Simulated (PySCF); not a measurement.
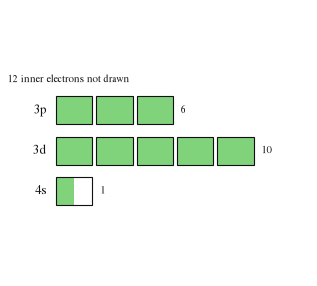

**Figure 1.** The outer shells of the nominal configuration: a box for each of the 2l + 1 orbitals, shaded by the share of the shell that is filled, with the electron count at the right.

Run report: Ga²⁺, atomic calculation

- system: Ga²⁺, configuration 1s2 2s2 2p6 3s2 3p6 3d10 4s1, multiplicity 2.
- method: unrestricted B97-3, aug-cc-pwCVTZ-PP with ECP10, scalar-relativistic core potential (PySCF)

**Summary**

| quantity | value |
| --- | --- |
| outcome | converged |
| total energy (valence electrons, under a core potential) | −258.516697 hartree |
| ⟨S²⟩ | 0.750 |
| SCF iterations | 6 |
| hardware | 1 CPU thread, shared host |
| CPU time | 1.8 s (integrals apart) |

**Input**
```python
from pyscf import gto, scf, dft, mp, cc
mol = gto.M(atom="Ga 0 0 0", charge=2, spin=1, symmetry="D2h",
            basis="aug-cc-pwCVTZ-PP",
            ecp="aug-cc-pwCVTZ-PP")
mf = dft.UKS(mol, xc="HYB_GGA_XC_B97_3")
mf.irrep_nelec = {'Ag': (4, 3), 'B1g': (1, 1), 'B2g': (1, 1), 'B3g': (1, 1), 'B1u': (1, 1), 'B2u': (1, 1), 'B3u': (1, 1)}
mf.kernel()
```

The script is an equivalent of what the driver set up; the driver started from orbitals of its own, so the log can be shorter than this script's would be, and it computed the properties (radii, ⟨L²⟩, response) afterwards. It held the occupations shell by shell, which the script's counts by irreducible representation don't always enforce.

**The program's output (extracts)**
```
damping factor = 0
level_shift factor = 0
DIIS = <class 'pyscf.scf.diis.CDIIS'>
diis_start_cycle = 1
diis_space = 10
diis_damp = 0
SCF conv_tol = 1e-09
SCF conv_tol_grad = None
number electrons alpha = 10  beta = 9
XC functionals = HYB_GGA_XC_B97_3
    T. W. Keal and D. J. Tozer.,  J. Chem. Phys. 123, 121103 (2005)
cycle= 1 E= -258.516336165426  delta_E= -0.012  |g|= 0.0426  |ddm|= 0.457
cycle= 2 E= -258.516257922154  delta_E= 7.82e-05  |g|= 0.0648  |ddm|= 0.162
cycle= 3 E= -258.516693253262  delta_E= -0.000435  |g|= 0.00416  |ddm|= 0.0401
cycle= 4 E= -258.51669670535  delta_E= -3.45e-06  |g|= 0.000659  |ddm|= 0.0189
cycle= 5 E= -258.51669680057  delta_E= -9.52e-08  |g|= 9.01e-06  |ddm|= 0.00352
cycle= 6 E= -258.516696800614  delta_E= -4.42e-11  |g|= 1.06e-06  |ddm|= 5.48e-05
converged SCF energy = -258.516696800614  <S^2> = 0.75006962  2S+1 = 2.0000696
```

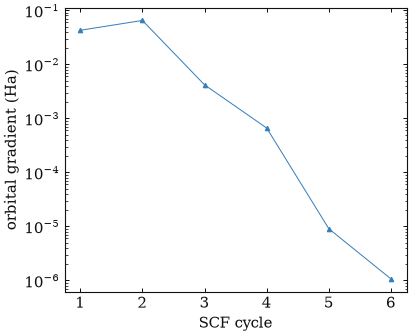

**Figure 2.** Convergence: orbital gradient against the SCF cycle. The residual falls almost steadily, with no more than small rises or pauses. It goes from 0.043 to 1.1×10⁻⁶ in 6 steps.

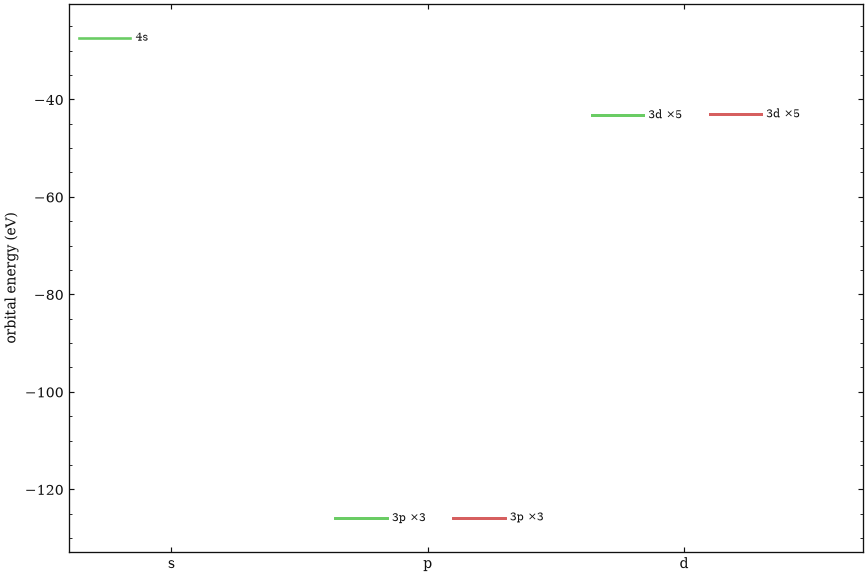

**Figure 3.** Orbital energies of the mean field, from the top down to −126.0 eV, by angular momentum, α spin at the left of each column and β at the right; ×n counts the orbitals under one label. The highest filled orbital is 4s α at −27.4 eV, the lowest empty one s β at −24.2 eV.
